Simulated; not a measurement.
**Run report: BAsI₆, geometry relaxation (part 1 of 3)**

- system: BAsI₆ (8 atoms in the cell)
- method: DFT, r2SCAN+rVV10, plane waves, PAW

The structure was built on a prototype by a generator; it need not be a known phase. The run did not end well. The geometry comes from this level: PBEsol. Figures and captions count atoms from 1; the log counts them from 0 in places.

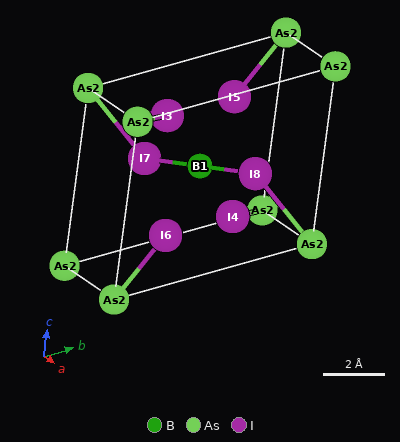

Fig. 1: The structure as given in the input (ball-and-stick view of the cell of the calculation, set on other vectors, seen slightly off an axis; atoms are numbered from 1 in the order of the input). An atom can appear more than once, as a periodic image.

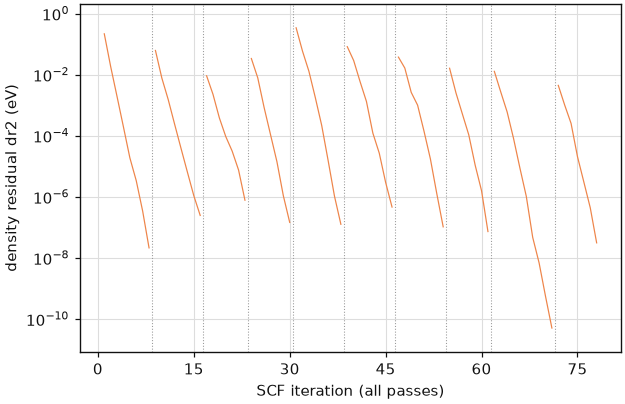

Fig. 2: Convergence of the self-consistent field: density residual dr2 against the SCF iteration. The dotted lines part the SCF passes of the relaxation: geometry steps, rejected trials and re-solves on a re-selected basis. The 10 passes take 7 to 10 iterations each, 78 in all.

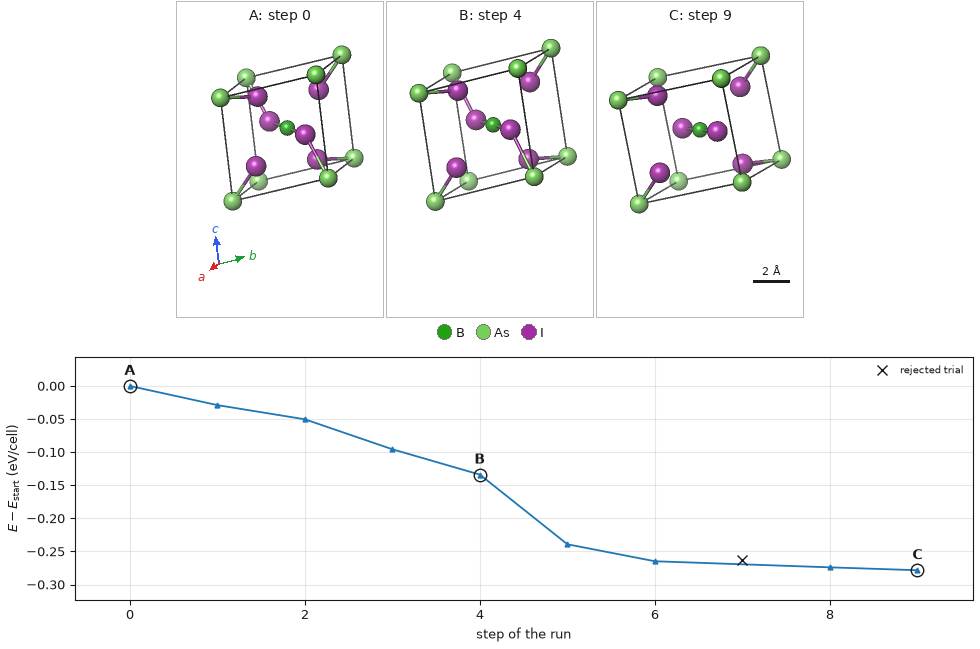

Fig. 3: Frames of the relaxation (ball-and-stick view of the cell of the calculation, set on other vectors, seen slightly off an axis) above the curves, on which the letters mark them (the first geometry is step 0 here and step 1 in the log).

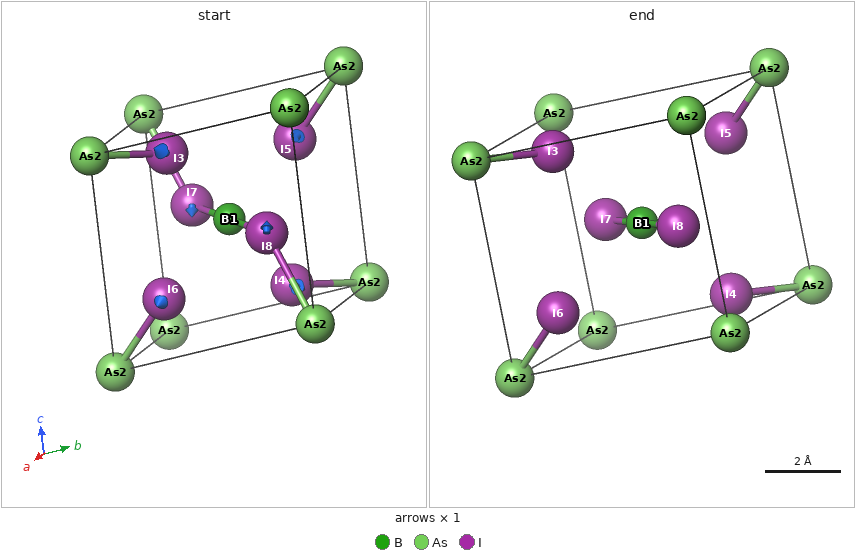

Fig. 4: Before (left) and after (right) the relaxation, at one scale (ball-and-stick view of the cell of the calculation, set on other vectors, seen slightly off an axis). The blue arrows give the displacements (without the part carried along by the change of the cell), at true length. The run was cut off at its time limit before the relaxation converged, so the last structure is only a point on the way. After 9 geometry steps the energy has fallen by 0.278 eV per cell of the calculation. Largest force component: 0.13 eV/Å at the start, 0.022 eV/Å at the end. The pressure goes from 1.16 to −0.04 GPa. The line search rejected the trial step at point 7 (counted from 0) and went back. The largest moves relative to the cell, 0.60 Å, are those of I3 and I4. B and As stay in place. The volume changes by +17.7 %, with a 6.491 → 6.963 Å (+7.3 %), b 6.847 → 6.923 Å (+1.1 %), c 7.168 → 7.248 Å (+1.1 %), α 65.5° → 72.7°, β 64.5° → 64.7°, γ 69.4° → 79.9°. Among the contacts that change: As2–I7 2.987 → 3.417 Å, B1–I7 2.244 → 2.006 Å, As2–I3 2.823 → 2.763 Å, As2–I5 2.814 → 2.776 Å. The space group stays P-1 (No. 2). (Atoms are counted from 1 in the order of the input.)

The input that produced these results follows, with the program's output.

### Input file
```yaml
crystal:
  lattice:
    - [7.1539887285, -0.4016977295, 0.2103035126]
    - [3.1052980066, 5.6756208089, 0.5283842183]
    - [-0.0028277196, 4.0681627122, 6.413712675]
  atoms:
    - { symbol: B, position: [0.5, 0.0, 0.5] }
    - { symbol: As, position: [0.0, 0.0, 0.0] }
    - { symbol: I, position: [0.1225281786, 0.1312494025, 0.2638553852] }
    - { symbol: I, position: [0.8774718214, 0.8687505975, 0.7361446148] }
    - { symbol: I, position: [0.2641795553, 0.1590409866, 0.7478920358] }
    - { symbol: I, position: [0.7358204447, 0.8409590134, 0.2521079642] }
    - { symbol: I, position: [0.4248173124, 0.4495468282, 0.2647766424] }
    - { symbol: I, position: [0.5751826876, 0.5504531718, 0.7352233576] }
kpoints:
  mp_grid: { grid: [4, 6, 4] }
hamiltonian:
  xc: r2scan
  dispersion: rvv10
scf:
  occupations: { method: fermi_dirac, width: 0.03 }
relax:
  f_tol: 0.01
  cell: {}
  max_steps: 120
```

Command:
```bash
dft run input.yaml --threads 4 --pin off --max-ram 4608MiB --backend cpu --events-out ev --progress --plain --runs-dir out
```

### Log
```
Engine: dft, aarch64-unknown-linux-gnu
Pseudopotentials: kind: paw
Pseudopotential: B, paw, valence charge 3, recommended cutoff 500 eV (meta_gga), B.paw
Pseudopotential: As, paw, valence charge 15, recommended cutoff 500 eV (meta_gga), As.paw
Pseudopotential: I, paw, valence charge 17, recommended cutoff 500 eV (meta_gga), I.paw
Functional definition: r2SCAN+rVV10
  parameter k0 = 0.174
  parameter k1 = 0.065
  parameter a1 = 4.9479
  exchange = r2scan_x(k0 = k0, k1 = k1, a1 = a1)
  correlation = r2scan_c + rvv10(11.95, 0.0093)
Crystal: 8 atoms, lattice volume = 255.701 Å³
Basis set: ecut = 500 eV, 6485 PW (Γ), exchange–correlation on 240×216×256 points (64 copies of the dense FFT grid, shifted against one another)
Bands: 72, of which v1, the nominal top of the filled ones, is band 60 counted from 1 (59 counted from 0)
Symmetry: 2 space group operations
Space group: P-1 (ITA 2), of the structure as read, at distance tolerance 6.3e-5 Å
k-points: 52 of 96
Non-local potential: B, projectors of the file, l = 0: 2, l = 1: 2, l = 2: 1
Non-local potential: As, projectors of the file, l = 0: 2, l = 1: 2, l = 2: 3, l = 3: 1
Non-local potential: I, projectors of the file, l = 0: 2, l = 1: 2, l = 2: 2, l = 3: 2
PAW form: soft (Blöchl's): semilocal exchange-correlation on the pseudo side does not see the compensation charge
rVV10 density: all electrons in the spheres
PAW frozen core: B, regenerated for the run's functional (the file was generated under x = pbe(κ = 0.804, μ = 0.2195149727645171), c = pbe(β = 0.06672455060314922))
PAW frozen core: As, regenerated for the run's functional (the file was generated under x = pbe(κ = 0.804, μ = 0.2195149727645171), c = pbe(β = 0.06672455060314922))
PAW frozen core: I, regenerated for the run's functional (the file was generated under x = pbe(κ = 0.804, μ = 0.2195149727645171), c = pbe(β = 0.06672455060314922))
PAW one-centre angular grid: B, 302 points (default); XC on 160 Gauss nodes
PAW one-centre angular grid: As, 590 points (default); XC on 160 Gauss nodes
PAW one-centre angular grid: I, 590 points (default); XC on 160 Gauss nodes
Initial density: superposition of atomic densities (neutral atoms: chi_scale 0, normalization atom), corrected by the library's trained network
Initial wavefunctions: pseudopotential atomic-orbital guess
Functional: x = r2scan, c = r2scan + rvv10(b = 11.95, C = 0.0093); τ floored in thin density (d = 2e-4 eV/Å³)
SCF iter   1: F=—  HF=-50173.077582 eV  |F-HF|=—  |Δ(HF+E_count)|=         —  Δρ=5.81e-3  dr2=2.17e-1  dr2_τ=2.31e-2  ethr=1.77e-3  ⟨swp⟩=7.8  Hψ=15727  notcnv=0  defer=103
preconditioner: auto → Resta (q_TF=auto, 2.405 Å⁻¹)  ε∞=3.7  [insulator: Δε(μ)=0.303 eV  Ē_g=10.068 eV  σ=0.030 eV  W_gap=0.99  n_scr=58 (ndim 8)  ℏωp=16.4 eV  f_vac=0.048  D(μ)=0.01/eV (n_scr^D=0)  ε∞_Penn≈3.7]
SCF iter   2: F=—  HF=-50173.076584 eV  |F-HF|=—  |Δ(HF+E_count)|=   9.97e-4  Δρ=2.25e-3  dr2=1.83e-2  dr2_τ=1.05e-3  ethr=1.80e-4  ⟨swp⟩=3.0  Hψ=5172  notcnv=0  defer=318
SCF iter   3: F=—  HF=-50173.074857 eV  |F-HF|=—  |Δ(HF+E_count)|=   1.73e-3  Δρ=8.57e-4  dr2=1.90e-3  dr2_τ=5.27e-5  ethr=1.53e-5  ⟨swp⟩=3.0  Hψ=6852  notcnv=0  defer=162
automatic band count: iteration 3 solves 69 bands in place of 72: the levels show a gap, and the empty bands left out lie too high to hold charge; the band table lists the bands solved (type scf.n_extra_bands for more)
SCF iter   4: F=—  HF=-50173.075227 eV  |F-HF|=—  |Δ(HF+E_count)|=   3.71e-4  Δρ=2.62e-4  dr2=1.92e-4  dr2_τ=3.85e-6  ethr=1.59e-6  ⟨swp⟩=2.0  Hψ=4545  notcnv=0  defer=162
SCF iter   5: F=—  HF=-50173.075296 eV  |F-HF|=—  |Δ(HF+E_count)|=   6.92e-5  Δρ=6.25e-5  dr2=1.89e-5  dr2_τ=4.07e-7  ethr=1.60e-7  ⟨swp⟩=2.0  Hψ=4987  notcnv=0  defer=162
SCF iter   6: F=—  HF=-50173.075266 eV  |F-HF|=—  |Δ(HF+E_count)|=   3.02e-5  Δρ=2.84e-5  dr2=3.36e-6  dr2_τ=5.79e-8  ethr=1.57e-8  ⟨swp⟩=2.0  Hψ=4986  notcnv=0  defer=162
SCF iter   7: F=—  HF=-50173.075267 eV  |F-HF|=—  |Δ(HF+E_count)|=   9.54e-7  Δρ=1.06e-5  dr2=3.42e-7  dr2_τ=6.26e-9  ethr=2.80e-9  ⟨swp⟩=2.0  Hψ=4987  notcnv=0  defer=162
SCF iter   8: F=-50173.075267 eV  HF=-50173.075267 eV  |F-HF|=6.69e-9  |Δ(HF+E_count)|=   1.12e-7  Δρ=2.56e-6  dr2=2.13e-8  dr2_τ=4.37e-10  ethr=8.33e-11  ⟨swp⟩=5.0  Hψ=12506  notcnv=0
SCF 1 converged in 8 iterations: F = -50173.075267 eV  dr2 = 2.13e-8
  greatest PAW one-centre occupation: 0.999 electrons in one spin orbital (limit 2), on the As atom at site 1 (counted from 0), in its partial waves of l = 2
relax step   1: F+E_penalty+E_count = -50173.07526739 eV  Δ(F+E_penalty+E_count) = +0.000e0 eV  max|allowed force component| = 1.336e-1 eV/Å  Δτ_max = 0.0000 Å  P = +1.157 GPa  Ω = 255.701 Å³  (8 SCF iters, dr2 threshold 1.00e-7 eV, accepted)
Crystal: 8 atoms, lattice volume = 270.823 Å³
Basis set: ecut = 500 eV, 6861 PW (Γ), exchange–correlation on 240×216×256 points (64 copies of the dense FFT grid, shifted against one another)
rVV10 density: all electrons in the spheres
Initial density: handed on by an earlier stage of this run
Initial wavefunctions: those handed on with the density
iter 1 solved again at ethr=5.14e-5 eV; its pass at ethr=3.10e-3 eV (dr2=6.16e-2 eV) is discarded
SCF iter   1: F=—  HF=-50172.745490 eV  |F-HF|=—  |Δ(HF+E_count)|=         —  Δρ=3.67e-3  dr2=6.19e-2  dr2_τ=2.37e-1  ethr=5.14e-5  ⟨swp⟩=3.9  Hψ=19002  notcnv=0
automatic band count: iteration 1 solves 69 bands in place of 72: the levels show a gap, and the empty bands left out lie too high to hold charge; the band table lists the bands solved (type scf.n_extra_bands for more)
preconditioner: auto → Resta (q_TF=auto, 2.382 Å⁻¹)  ε∞=4.2  [insulator: Δε(μ)=0.104 eV  Ē_g=8.888 eV  σ=0.030 eV  W_gap=0.68  n_scr=60 (ndim 8)  ℏωp=16.0 eV  f_vac=0.057  D(μ)=0.27/eV (n_scr^D=0)  ε∞_Penn≈4.2]
SCF iter   2: F=—  HF=-50173.102807 eV  |F-HF|=—  |Δ(HF+E_count)|=   3.57e-1  Δρ=1.74e-3  dr2=7.75e-3  dr2_τ=2.93e-4  ethr=5.14e-5  ⟨swp⟩=4.2  Hψ=5952  notcnv=0
preconditioner: auto → Kerker (q_TF=auto, 2.382 Å⁻¹)  [metal: Δε(μ)=0.048 eV  Ē_g=8.893 eV  σ=0.030 eV  W_gap=0.36  n_scr=60 (ndim 8)  ℏωp=16.0 eV  f_vac=0.056  D(μ)=0.47/eV (n_scr^D=0)]
SCF iter   3: F=—  HF=-50173.103919 eV  |F-HF|=—  |Δ(HF+E_count)|=   1.11e-3  Δρ=7.41e-4  dr2=1.52e-3  dr2_τ=1.99e-5  ethr=6.46e-6  ⟨swp⟩=4.0  Hψ=7996  notcnv=0  defer=293
automatic band count: iteration 3 solves 72 bands in place of 69: the levels no longer show a gap clear of their residuals, so the SCF keeps every band
SCF iter   4: F=—  HF=-50173.104233 eV  |F-HF|=—  |Δ(HF+E_count)|=   3.14e-4  Δρ=2.24e-4  dr2=2.38e-4  dr2_τ=3.60e-6  ethr=1.27e-6  ⟨swp⟩=2.0  Hψ=5784  notcnv=0  defer=315
SCF iter   5: F=—  HF=-50173.104154 eV  |F-HF|=—  |Δ(HF+E_count)|=   7.91e-5  Δρ=9.61e-5  dr2=3.86e-5  dr2_τ=6.52e-7  ethr=1.99e-7  ⟨swp⟩=2.0  Hψ=4988  notcnv=0  defer=315
SCF iter   6: F=—  HF=-50173.104168 eV  |F-HF|=—  |Δ(HF+E_count)|=   1.41e-5  Δρ=4.00e-5  dr2=6.42e-6  dr2_τ=9.76e-8  ethr=3.22e-8  ⟨swp⟩=2.0  Hψ=4933  notcnv=0  defer=315
SCF iter   7: F=—  HF=-50173.104170 eV  |F-HF|=—  |Δ(HF+E_count)|=   1.97e-6  Δρ=1.28e-5  dr2=1.09e-6  dr2_τ=9.04e-9  ethr=5.35e-9  ⟨swp⟩=2.0  Hψ=4990  notcnv=0  defer=315
SCF iter   8: F=-50173.104170 eV  HF=-50173.104170 eV  |F-HF|=8.40e-8  |Δ(HF+E_count)|=   1.43e-7  Δρ=5.54e-6  dr2=2.46e-7  dr2_τ=1.87e-9  ethr=6.67e-10  ⟨swp⟩=5.0  Hψ=12082  notcnv=0
SCF 2 converged in 8 iterations: F = -50173.104170 eV  dr2 = 2.46e-7
relax step   2: F+E_penalty+E_count = -50173.10416964 eV  Δ(F+E_penalty+E_count) = -2.890e-2 eV  max|allowed force component| = 2.917e-1 eV/Å  Δτ_max = 0.0806 Å  P = -0.851 GPa  Ω = 270.823 Å³  energy of the carried Pulay correction = -2.322e-3 eV  (8 SCF iters, dr2 threshold 8.00e-7 eV, accepted)
Crystal: 8 atoms, lattice volume = 268.318 Å³
Basis set: ecut = 500 eV, 6807 PW (Γ), exchange–correlation on 240×216×256 points (64 copies of the dense FFT grid, shifted against one another)
rVV10 density: all electrons in the spheres
iter 1 solved again at ethr=7.28e-6 eV; its pass at ethr=3.10e-3 eV (dr2=8.73e-3 eV) is discarded
SCF iter   1: F=—  HF=-50173.095503 eV  |F-HF|=—  |Δ(HF+E_count)|=         —  Δρ=1.55e-3  dr2=9.17e-3  dr2_τ=8.94e-2  ethr=7.28e-6  ⟨swp⟩=4.1  Hψ=17984  notcnv=0
preconditioner: auto → Kerker (q_TF=auto, 2.386 Å⁻¹)  [metal: Δε(μ)=0.042 eV  Ē_g=9.861 eV  σ=0.030 eV  W_gap=0.33  n_scr=60 (ndim 8)  ℏωp=16.0 eV  f_vac=0.053  D(μ)=0.43/eV (n_scr^D=0)]
SCF iter   2: F=—  HF=-50173.124876 eV  |F-HF|=—  |Δ(HF+E_count)|=   2.94e-2  Δρ=8.55e-4  dr2=2.27e-3  dr2_τ=5.64e-5  ethr=7.28e-6  ⟨swp⟩=4.2  Hψ=8512  notcnv=0
SCF iter   3: F=—  HF=-50173.125668 eV  |F-HF|=—  |Δ(HF+E_count)|=   7.92e-4  Δρ=2.40e-4  dr2=3.81e-4  dr2_τ=4.02e-6  ethr=1.89e-6  ⟨swp⟩=3.0  Hψ=6691  notcnv=0
SCF iter   4: F=—  HF=-50173.125628 eV  |F-HF|=—  |Δ(HF+E_count)|=   3.98e-5  Δρ=9.82e-5  dr2=9.38e-5  dr2_τ=5.23e-7  ethr=3.17e-7  ⟨swp⟩=2.0  Hψ=5304  notcnv=0
SCF iter   5: F=—  HF=-50173.125620 eV  |F-HF|=—  |Δ(HF+E_count)|=   8.13e-6  Δρ=5.38e-5  dr2=3.13e-5  dr2_τ=1.66e-7  ethr=7.82e-8  ⟨swp⟩=2.0  Hψ=5304  notcnv=0
SCF iter   6: F=—  HF=-50173.125614 eV  |F-HF|=—  |Δ(HF+E_count)|=   5.78e-6  Δρ=2.94e-5  dr2=7.54e-6  dr2_τ=2.22e-8  ethr=2.60e-8  ⟨swp⟩=2.0  Hψ=5305  notcnv=0
SCF iter   7: F=-50173.125612 eV  HF=-50173.125613 eV  |F-HF|=2.64e-7  |Δ(HF+E_count)|=   1.32e-6  Δρ=9.99e-6  dr2=7.74e-7  dr2_τ=5.00e-9  ethr=6.67e-10  ⟨swp⟩=4.0  Hψ=13529  notcnv=0
SCF 3 converged in 7 iterations: F = -50173.125612 eV  dr2 = 7.74e-7
relax step   3: F+E_penalty+E_count = -50173.12561245 eV  Δ(F+E_penalty+E_count) = -2.144e-2 eV  max|allowed force component| = 2.025e-1 eV/Å  Δτ_max = 0.0535 Å  P = -0.445 GPa  Ω = 268.318 Å³  energy of the carried Pulay correction = -1.946e-3 eV  (7 SCF iters, dr2 threshold 8.00e-7 eV, accepted)
Crystal: 8 atoms, lattice volume = 269.594 Å³
Basis set: ecut = 500 eV, 6869 PW (Γ), exchange–correlation on 240×216×256 points (64 copies of the dense FFT grid, shifted against one another)
rVV10 density: all electrons in the spheres
iter 1 solved again at ethr=2.78e-5 eV; its pass at ethr=3.10e-3 eV (dr2=3.34e-2 eV) is discarded
```

Run time: the r2SCAN+rVV10 relaxation behind this (8 atoms in its input) was stopped at its time limit after 7.7 min of wall time on 4 threads of Arm Neoverse V1, with a peak memory of 2.2 GiB. The host was shared with other jobs. The program was a development build.
